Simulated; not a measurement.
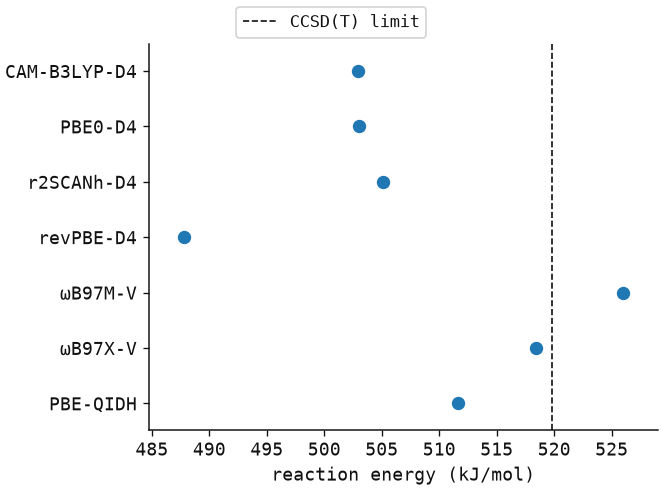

Electronic reaction energy of AlNH₃Cl ([NH2][AlH][Cl]) → AlNH₃ ([NH2][AlH]) [doublet] + Cl ([Cl]) [doublet] (SMILES in brackets) at several levels (functionals in def2-TZVPP unless a basis is named), isolated molecules at PBE0-D4 triple-zeta geometries, minima by their frequencies, no zero-point or thermal terms. The line is frozen-core CCSD(T) at the basis limit (MP2 extrapolated from triple and quadruple zeta, plus CCSD(T) less MP2 in a smaller set). PBE-QIDH holds a correlation term that converges slowly with the basis, so part of the distance to the limit is basis error. No dispersion term is added to PBE-QIDH. The limit lies 17.8 kJ/mol from CCSD(T)/def2-TZVPP, so the line itself is uncertain by a part of that.

### What do zero-point energy and temperature add?

Zero-point change −8.7 kJ/mol; at 298.15 K and 1 bar the CCSD(T) limit plus thermal terms gives an enthalpy of reaction of 514.6 and a free energy of 475.3 kJ/mol (harmonic PBE0-D4 modes, ideal gas).

### Give the values.

| level | kJ/mol | less CCSD(T) limit |
| --- | --- | --- |
| CAM-B3LYP-D4 | 502.9 | −16.9 |
| PBE0-D4 | 503.0 | −16.8 |
| r2SCANh-D4 | 505.1 | −14.7 |
| revPBE-D4 | 487.8 | −32.1 |
| ωB97M-V | 526.0 | 6.1 |
| ωB97X-V | 518.4 | −1.4 |
| PBE-QIDH | 511.6 | −8.3 |
| CCSD(T) limit | 519.8 | 0.0 |
